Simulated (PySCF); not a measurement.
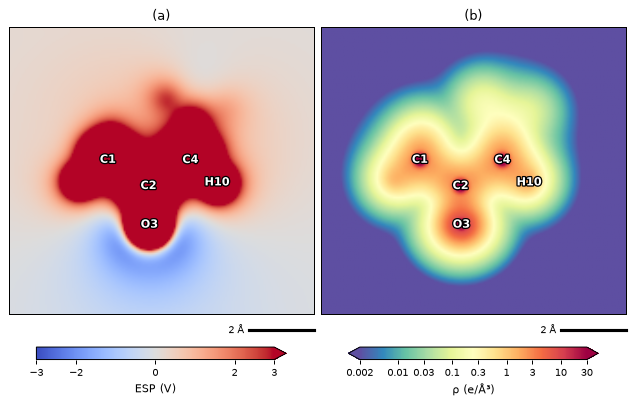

Figure. C4H7OS (doublet). (a) molecular electrostatic potential; (b) total electron density on the plane of atoms C1, C2 and O3.

Geometry: GFN2-xTB.

Level of theory: UKS B3LYP, pcH-1 on C H O S, non-relativistic, mean-field spin-orbit, GIAO (PySCF 2.14.0, density-fitted response routines).

```xyz
13

C     1.5139   -0.6059   -0.0826
C     0.6703    0.1744    0.8836
O     0.9664    0.3575    2.0327
C    -0.6184    0.7625    0.3044
C    -1.4397   -0.2231   -0.5150
S    -0.0835    2.1737   -0.6833
H     1.0631   -1.5847   -0.2392
H     2.5097   -0.7419    0.3316
H     1.5711   -0.0918   -1.0390
H    -1.2069    1.1647    1.1345
H    -0.9037   -0.5341   -1.4078
H    -2.3699    0.2483   -0.8238
H    -1.6769   -1.0991    0.0862
```

Q: What does the map show?

A: The plane passes through C, O and H nuclei.
C–O (1.20 Å): ρ is about 3.4 e/Å³ halfway.
C–C (1.50 Å): ρ at the midpoint is about 1.8 e/Å³.
C–H (1.09 Å): ρ at the midpoint is about 2 e/Å³.
Outside the dense part of the molecule the potential is most negative (−1.8 V) near O3.

The PySCF run behind this (13 atoms in its input) took 75 s (wall time) on one thread of Arm Neoverse V2, with a peak memory of 0.83 GiB. The host was shared with other jobs, which can slow a run.
